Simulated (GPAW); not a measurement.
Excited-state calculation, with input and output: BHCl₂

BHCl₂, computed with TDDFT (WC)/real-space grid, scalar-relativistic datasets (GPAW 26.7.0).

The geometry comes from this level: GFN2-xTB. Figures and captions count atoms from 1; the log counts them from 0 in places.

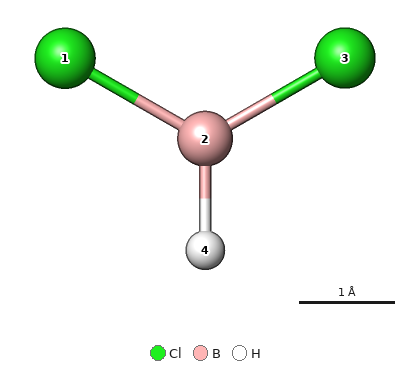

Figure 1. The input geometry (ball-and-stick view, seen on its broad side; atoms are numbered from 1 in the order of the input). Bond lengths as drawn: B–Cl 1.70 Å and B–H 1.17 Å.

### The input (run.py)
```python
from ase.io.zmatrix import parse_zmatrix
from ase.units import Hartree
from gpaw import GPAW, setup_paths
from gpaw.atom.configurations import parameters
from gpaw.atom.generator import Generator
from gpaw.lrtddft import LrTDDFT

zmat = """
Cl
B 1 r2
Cl 2 r3 1 a3
H 2 r4 3 a4 1 d4
"""
values = dict(r2=1.700728, r3=1.700522, a3=120.22268, r4=1.174017, a4=119.82734, d4=-178.95802)
mol = parse_zmatrix(zmat, defs=values)
mol.set_cell([15.0, 15.0, 15.0])
mol.center()

for symbol in ['B', 'Cl', 'H']:
    Generator(symbol, xcname='WC', scalarrel=True, nofiles=True, txt=None).run(**parameters[symbol])
setup_paths.insert(0, '.')

gpaw_calc = GPAW(mode='fd',
                 h=0.28,
                 xc='WC',
                 nbands=22,
                 convergence={'bands': 17, 'eigenstates': 1e-06},
                 maxiter=80,
                 symmetry='off',
                 legacy_gpaw=True,
                 txt='-')
mol.calc = gpaw_calc
mol.get_potential_energy()

lr = LrTDDFT(gpaw_calc, xc='LDA', restrict={'jend': 16, 'istart': 6}, txt='lr.txt')
lr.diagonalize()
energies = [x.get_energy() * Hartree for x in lr][:6]
strengths = [x.get_oscillator_strength()[0] for x in lr][:6]
for n, (e, f) in enumerate(zip(energies, strengths), 1):
    print(f'{n:3d} {e:8.3f} eV  f = {f:.4f}')
```

Hardware: 1 thread of Arm Neoverse V2, 24 GiB of memory available, shared host.

Launched with:
```bash
OMP_NUM_THREADS=1 python run.py
```

### Output
```
___ ___ ___ _ _ _
 |   |   |_  | | | |
 | | | | | . | | | |
 |__ |  _|___|_____|  26.7.0
 |___|_|

units:  Angstrom and eV
cores:  1
OpenMP: False

Versions:
  Python: 3.12.14
  ASE:    3.29.0
  Numpy:  2.5.5
  Scipy:  1.18.1
  Libxc:  7.0.0

        _gpaw.cpython-312-aarch64-linux-gnu.so

Input parameters:
  convergence: {bands: 17,
                eigenstates: 1e-06}
  h: 0.28
  maxiter: 80
  mode: fd
  nbands: 22
  symmetry: off
  xc: WC

System changes: positions, numbers, cell, pbc, initial_charges, initial_magmoms

Initialize ...

species:
  Cl:
    name:    Chlorine
    Z:       17.0
    valence: 7
    core:    10
    charge:  0.0  # [|e|]
    file:    Cl.WC
    compensation charges:
      type: gauss
      rc: 0.25  # [Å]
      lmax: 2
    cutoffs:
      filter: 1.40  # [Å]
      core: 1.49  # [Å]
    projectors
    | kind |    occ | energy [eV] | rcut [Å] |
    |------|--------|-------------|----------|
    |   3s |  2.000 |     -20.629 |    0.794 |
    |   3p |  5.000 |      -8.568 |    0.794 |
    |    s |        |       6.582 |    0.794 |
    |    p |        |      18.643 |    0.794 |
    |    d |        |       0.000 |    0.794 |

    Using partial waves for Cl as LCAO basis

  B:
    name:    Boron
    Z:       5.0
    valence: 3
    core:    2
    charge:  0.0  # [|e|]
    file:    B.WC
    compensation charges:
      type: gauss
      rc: 0.20  # [Å]
      lmax: 2
    cutoffs:
      filter: 1.14  # [Å]
      core: 1.38  # [Å]
    projectors
    | kind |    occ | energy [eV] | rcut [Å] |
    |------|--------|-------------|----------|
    |   2s |  2.000 |      -9.378 |    0.635 |
    |   2p |  1.000 |      -3.551 |    0.635 |
    |    s |        |      17.833 |    0.635 |
    |    p |        |      23.660 |    0.635 |
    |    d |        |       0.000 |    0.635 |

    Using partial waves for B as LCAO basis

  H:
    name:    Hydrogen
    Z:       1.0
    valence: 1
    core:    0
    charge:  0.0  # [|e|]
    file:    H.WC
    compensation charges:
      type: gauss
      rc: 0.15  # [Å]
      lmax: 2
    cutoffs:
      filter: 0.85  # [Å]
      core: 0.53  # [Å]
    projectors
    | kind |    occ | energy [eV] | rcut [Å] |
    |------|--------|-------------|----------|
    |   1s |  1.000 |      -6.369 |    0.476 |
    |    s |        |      20.842 |    0.476 |
    |    p |        |       0.000 |    0.476 |

    Using partial waves for H as LCAO basis

Reference energy: -25774.492177  # eV

Spin-paired calculation

Convergence criteria:
 Maximum [total energy] change in last 3 cyles: 0.0005 eV / valence electron
 Maximum integral of absolute [dens]ity change: 0.0001 electrons / valence electron
 Maximum integral of absolute [eigenst]ate change: 1e-06 eV^2 / valence electron
 Maximum number of scf [iter]ations: 80
 (Square brackets indicate name in SCF output, whereas a 'c' in
 the SCF output indicates the quantity has converged.)

Symmetries present (total): 1

  ( 1  0  0)
  ( 0  1  0)
  ( 0  0  1)

1 k-point (Gamma)
1 k-point in the irreducible part of the Brillouin zone
       k-points in crystal coordinates                weights
   0:     0.00000000    0.00000000    0.00000000          1/1

Wave functions: Uniform real-space grid
  Kinetic energy operator: 6*3+1=19 point O(h^6) finite-difference Laplacian
  ScaLapack parameters: grid=1x1, blocksize=None
  Wavefunction extrapolation:
    Improved wavefunction reuse through dual PAW basis

Occupation numbers: # Zero width

Eigensolver
   Davidson(niter=2)

Densities:
  Coarse grid: 52*52*52 grid
  Fine grid: 104*104*104 grid
  Total Charge: 0.000000

Density mixing:
  Method: separate
  Backend: msr1
  Linear mixing parameter: 0.05
  old densities: 10
  Width of damping distribution: 1.1
  Damping of long wavelength oscillations: 1  # (no daming)

Hamiltonian:
  XC and Coulomb potentials evaluated on a 104*104*104 grid
  Using the WC Exchange-Correlation functional
  Interpolation: tri-quintic (5. degree polynomial)
  Poisson solver: FastPoissonSolver using
    Stencil: 6*3+1=19 point O(h^6) finite-difference Laplacian
    FFT axes: []
    FST axes: [np.int64(0), np.int64(1), np.int64(2)]

XC parameters: WC with 2 nearest neighbor stencil

Memory estimate:
  Process memory now: 223.75 MiB
  Calculator: 115.86 MiB
    Density: 48.33 MiB
      Arrays: 27.03 MiB
      Localized functions: 1.06 MiB
      Mixer: 20.24 MiB
    Hamiltonian: 17.77 MiB
      Arrays: 17.69 MiB
      XC: 0.00 MiB
      Poisson: 0.00 MiB
      vbar: 0.08 MiB
    Wavefunctions: 49.76 MiB
      Arrays psit_nG: 22.27 MiB
      Eigensolver: 27.36 MiB
      Projections: 0.01 MiB
      Projectors: 0.13 MiB

Total number of cores used: 1

Number of atoms: 4
Number of atomic orbitals: 13
Number of bands in calculation: 22
Number of valence electrons: 18
Bands to converge: 17

... initialized

Initializing position-dependent things.

Density initialized from atomic densities
Creating initial wave functions:
  13 bands from LCAO basis set
  9 bands from random numbers

          .------------------------------------.
         /|                                    |
        / |                                    |
       /  |                                    |
      /   |                                    |
     /    |                                    |
    /     |                                    |
   /      |                                    |
  /       |                                    |
 *        |                                    |
 |        |                                    |
 |        |                                    |
 |        |                                    |
 |        |                 Cl                 |
 |        |          Cl  BH                    |
 |        |                                    |
 |        |                                    |
 |        |                                    |
 |        .------------------------------------.
 |       /                                    /
 |      /                                    /
 |     /                                    /
 |    /                                    /
 |   /                                    /
 |  /                                    /
 | /                                    /
 |/                                    /
 *------------------------------------*

Atomic positions and initial magnetic moments

Positions:
   0 Cl     6.221647    7.273888    7.490739    ( 0.0000,  0.0000,  0.0000)
   1 B      7.922375    7.273888    7.490739    ( 0.0000,  0.0000,  0.0000)
   2 Cl     8.778353    8.743268    7.490739    ( 0.0000,  0.0000,  0.0000)
   3 H      8.508350    6.256732    7.509261    ( 0.0000,  0.0000,  0.0000)

Unit cell:
           periodic     x           y           z      points  spacing
  1. axis:    no    15.000000    0.000000    0.000000    52     0.2885
  2. axis:    no     0.000000   15.000000    0.000000    52     0.2885
  3. axis:    no     0.000000    0.000000   15.000000    52     0.2885

  Lengths:  15.000000  15.000000  15.000000
  Angles:   90.000000  90.000000  90.000000

Effective grid spacing dv^(1/3) = 0.2885

iter:   1 00:00:01   -16.240938   +2.15
iter:   2 00:00:02   -16.348482   +1.53  -1.00
iter:   3 00:00:03   -15.934122   +1.53  -1.02
iter:   4 00:00:03   -15.717518   +1.03  -1.21
iter:   5 00:00:04   -15.607987   +0.65  -1.42
iter:   6 00:00:05   -15.582359   +0.32  -1.70
iter:   7 00:00:06   -15.584721   +0.05  -2.28
iter:   8 00:00:06   -15.585848c  -0.18  -2.63
iter:   9 00:00:07   -15.586229c  -0.36  -2.96
iter:  10 00:00:08   -15.586311c  -0.58  -3.30
iter:  11 00:00:09   -15.586407c  -0.70  -3.64
iter:  12 00:00:09   -15.586377c  -0.89  -3.56
iter:  13 00:00:10   -15.586376c  -1.02  -3.57
iter:  14 00:00:11   -15.586380c  -1.12  -3.70
iter:  15 00:00:12   -15.586380c  -1.22  -3.87
iter:  16 00:00:12   -15.586381c  -1.32  -4.00c
iter:  17 00:00:13   -15.586390c  -1.40  -3.90
iter:  18 00:00:14   -15.586379c  -1.53  -3.82
iter:  19 00:00:15   -15.586379c  -1.67  -4.66c
iter:  20 00:00:16   -15.586379c  -1.78  -4.98c
iter:  21 00:00:16   -15.586379c  -1.88  -4.88c
iter:  22 00:00:17   -15.586379c  -2.06  -4.74c
iter:  23 00:00:18   -15.586379c  -2.13  -5.01c
iter:  24 00:00:19   -15.586379c  -2.27  -5.46c
iter:  25 00:00:19   -15.586379c  -2.41  -6.20c
iter:  26 00:00:20   -15.586379c  -2.53  -6.29c
iter:  27 00:00:21   -15.586379c  -2.69  -6.21c
iter:  28 00:00:22   -15.586379c  -2.79  -6.35c
iter:  29 00:00:22   -15.586379c  -2.95  -6.41c
iter:  30 00:00:23   -15.586379c  -3.11  -6.50c
iter:  31 00:00:24   -15.586379c  -3.26  -7.44c
iter:  32 00:00:25   -15.586379c  -3.39  -7.65c
iter:  33 00:00:25   -15.586379c  -3.51  -7.98c
iter:  34 00:00:26   -15.586379c  -3.61  -7.97c
iter:  35 00:00:27   -15.586379c  -3.76  -8.23c
iter:  36 00:00:28   -15.586379c  -3.84  -8.51c
iter:  37 00:00:28   -15.586379c  -4.01  -8.43c
iter:  38 00:00:29   -15.586379c  -4.12  -8.35c
iter:  39 00:00:30   -15.586379c  -4.27  -8.45c
iter:  40 00:00:31   -15.586379c  -4.33  -8.44c
iter:  41 00:00:32   -15.586379c  -4.52  -8.36c
iter:  42 00:00:32   -15.586379c  -4.63  -8.28c
iter:  43 00:00:33   -15.586379c  -4.77  -8.21c
iter:  44 00:00:34   -15.586379c  -4.85  -8.13c
iter:  45 00:00:35   -15.586379c  -4.96  -8.05c
iter:  46 00:00:35   -15.586379c  -5.03  -7.97c
iter:  47 00:00:36   -15.586379c  -5.25  -7.89c
iter:  48 00:00:37   -15.586379c  -5.26  -7.92c
iter:  49 00:00:38   -15.586379c  -5.47  -7.86c
iter:  50 00:00:38   -15.586379c  -5.53  -7.89c
iter:  51 00:00:39   -15.586379c  -5.69  -7.97c
iter:  52 00:00:40   -15.586379c  -5.86  -8.41c
iter:  53 00:00:41   -15.586379c  -6.04c -8.37c

Converged after 53 iterations.

Dipole moment: (0.036336, -0.051568, -0.001720) |e|*Ang

Energy contributions relative to reference atoms: (reference = -25774.492177)

Kinetic:        +23.363881
Potential:      -24.492416
External:        +0.000000
XC:             -16.048686
Entropy (-ST):   +0.000000
Local:           +1.590842
SIC:             +0.000000
--------------------------
Free energy:    -15.586379
Extrapolated:   -15.586379

 Band  Eigenvalues  Occupancy
    0    -22.04820    2.00000
    1    -21.08522    2.00000
    2    -13.07869    2.00000
    3    -10.85733    2.00000
    4    -10.80108    2.00000
    5     -9.66396    2.00000
    6     -8.37319    2.00000
    7     -7.88735    2.00000
    8     -7.81003    2.00000
    9     -2.72315    0.00000
   10     -0.28882    0.00000
   11      0.24224    0.00000
   12      0.26003    0.00000
   13      0.48664    0.00000
   14      0.70351    0.00000
   15      1.10392    0.00000
   16      1.13457    0.00000
   17      1.14045    0.00000
   18      1.15146    0.00000
   19      1.51403    0.00000
   20      1.62500    0.00000
   21      1.70147    0.00000

Fermi level: -5.26659

Gap: 5.087 eV
Transition (v -> c):
  (s=0, k=0, n=8, [0.00, 0.00, 0.00]) -> (s=0, k=0, n=9, [0.00, 0.00, 0.00])
No difference between direct/indirect transitions
  1    5.270 eV  f = 0.0001
  2    5.309 eV  f = 0.0017
  3    7.038 eV  f = 0.1983
  4    7.584 eV  f = 0.0205
  5    7.683 eV  f = 0.1432
  6    8.081 eV  f = 0.0000
```

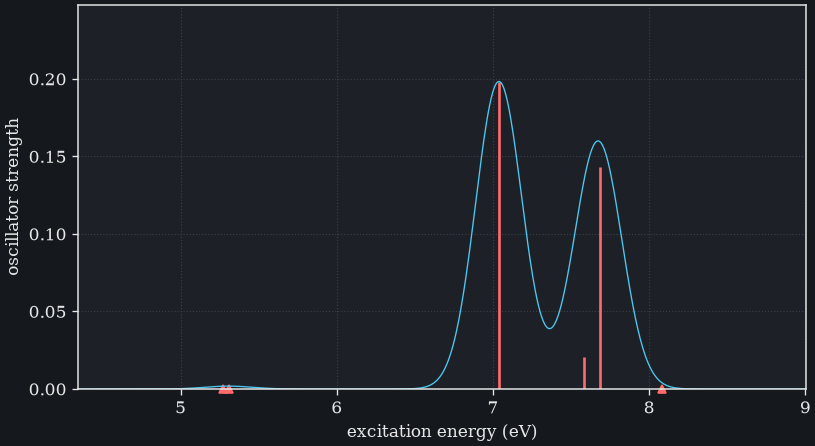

Figure 2. Computed excitations as sticks (degenerate states added up, dark ones marked on the axis), with a Gaussian envelope of 0.35 eV full width at half maximum, scaled to the tallest. Of the 6 states the lowest lies at 5.27 eV (f = 0.000); the strongest line is at 7.04 eV, or 176 nm (f = 0.198).

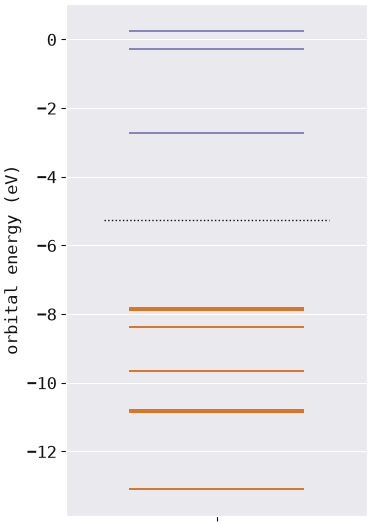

Figure 3. Orbital energies near the frontier; the dotted line parts filled from empty levels, and levels within 0.02 eV of each other stand side by side. Highest filled −7.81 eV, lowest empty −2.72 eV, 5.09 eV apart.

### Results in brief

```csv
quantity,value
outcome,converged
energy relative to the program's reference atoms,−15.5864 eV
HOMO,−7.81 eV
LUMO,−2.72 eV
dipole moment,0.30 D
lowest excitation,5.27 eV
wall time,49 s
peak memory,0.39 GiB
```

Settings chosen away from the usual ones: vacuum set to 6.0 (from 4.5); h set to 0.28 (from 0.22). Further notes kept with the run: datasets made with stock radii, not tested. On so coarse a grid the energy depends on the position of the molecule, which gives spurious forces.
